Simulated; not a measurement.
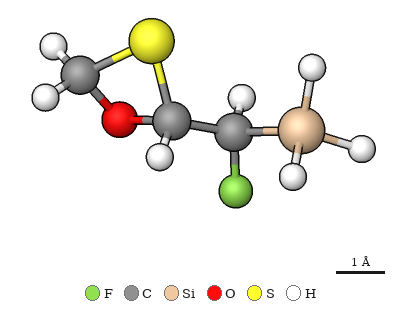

Starting structure of C$_{3}$H$_{7}$FOSSi. Style: ball-and-stick. Shown from a free direction.

The run prepares the start of a later molecular dynamics calculation, from a guessed geometry.

The calculation used an electronic-structure code, RKS PBE-D4/STO-3G.

The input:
```yaml
crystal:
  periodic: [false, false, false]
  atoms:
    - { symbol: F, position_ang: [-0.6738, -1.5381, 1.3629] }
    - { symbol: C, position_ang: [-0.002, -1.0124, 0.2904] }
    - { symbol: Si, position_ang: [1.7632, -1.3178, 0.6619] }
    - { symbol: C, position_ang: [-0.3047, 0.4668, 0.115] }
    - { symbol: O, position_ang: [-1.7692, 0.5938, -0.2708] }
    - { symbol: C, position_ang: [-1.6005, 1.7768, -1.0878] }
    - { symbol: S, position_ang: [0.087, 1.199, -1.4693] }
    - { symbol: H, position_ang: [-0.26, -1.5839, -0.5873] }
    - { symbol: H, position_ang: [2.2369, -0.492, 1.887] }
    - { symbol: H, position_ang: [2.6691, -0.9484, -0.4473] }
    - { symbol: H, position_ang: [2.0409, -2.7535, 0.9983] }
    - { symbol: H, position_ang: [-0.1321, 1.0815, 1.0141] }
    - { symbol: H, position_ang: [-1.7358, 2.7191, -0.535] }
    - { symbol: H, position_ang: [-2.3317, 1.7801, -1.9032] }
basis:
  gaussian: { orbitals: STO-3G }
hamiltonian:
  xc: pbe
  dispersion: d4
relax:
  f_tol: 0.02
  max_steps: 40
scf:
  lower_state_search: "off"
```

Launched with:
```bash
dft run input.yaml --threads 1 --pin off --max-ram 2048MiB --backend cpu --events-out ev --progress --plain --runs-dir out
```

Predict the outcome.

The energy falls by 112.9 kJ/mol in 11 geometry steps. The largest force component goes from 4.4 to 0.012 eV/Å. The atom that moves furthest after the best rigid fit is H14 (0.78 Å). By element the largest moves are H 0.78 Å, S 0.64 Å, O 0.43 Å, C 0.33 Å, F 0.19 Å, Si 0.14 Å. Some distances before and after: C2–Si3 1.830 → 1.933 Å, Si3–H9 1.552 → 1.455 Å, C2–C4 1.520 → 1.597 Å, C4–S7 1.789 → 1.854 Å. Bond angles that change, for instance: F1–C2–Si3 104.5° → 112.8°, O5–C4–S7 87.2° → 95.2°, O5–C6–S7 88.1° → 95.9°. Among other motions, torsion angles change about C4–O5 by about 30°, O5–C6 by about 30°, C6–S7 by about 25°.

History of the run:

| step | E − E(0), kJ/mol | largest force component, eV/Å |
| --- | --- | --- |
| 0 | 0.00 | 4.3704 |
| 1 | -99.94 | 0.8954 |
| 2 | -107.33 | 0.3486 |
| 3 | -109.61 | 0.1724 |
| 4 | -110.98 | 0.1697 |
| 5 | -111.90 | 0.2255 |
| 6 | -112.43 | 0.1886 |
| 7 | -112.75 | 0.1273 |
| 8 | -112.89 | 0.0453 |
| 9 | -112.92 | 0.0188 |
| 10 | -112.94 | 0.0213 |
| 11 | -112.95 | 0.0116 |

The structure at the end:

```xyz
14

F    -0.8173   -1.6092    1.4658
C    -0.0877   -0.9952    0.4146
Si    1.8153   -1.3123    0.5371
C    -0.3990    0.5713    0.4156
O    -1.8329    0.8687    0.0519
C    -1.4960    1.6519   -1.1844
S     0.3337    1.5422   -0.9840
H    -0.4503   -1.3948   -0.5753
H     2.3623   -0.6026    1.6831
H     2.4687   -0.8431   -0.6756
H     2.0599   -2.7378    0.6925
H    -0.1628    0.9751    1.4389
H    -1.9117    2.6929   -1.1376
H    -1.8949    1.1638   -2.1137
```

After the run, drawn alike:

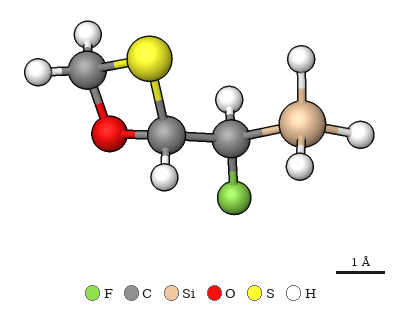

Limits of the set-up: STO-3G is a minimal basis, so the numbers are rough.

Cost: the PBE-D4/STO-3G relaxation behind this (14 atoms in its input) needed 45 s on one thread of Arm Neoverse V1, with a peak memory of 0.16 GiB. The host was shared, and the program was a development build.
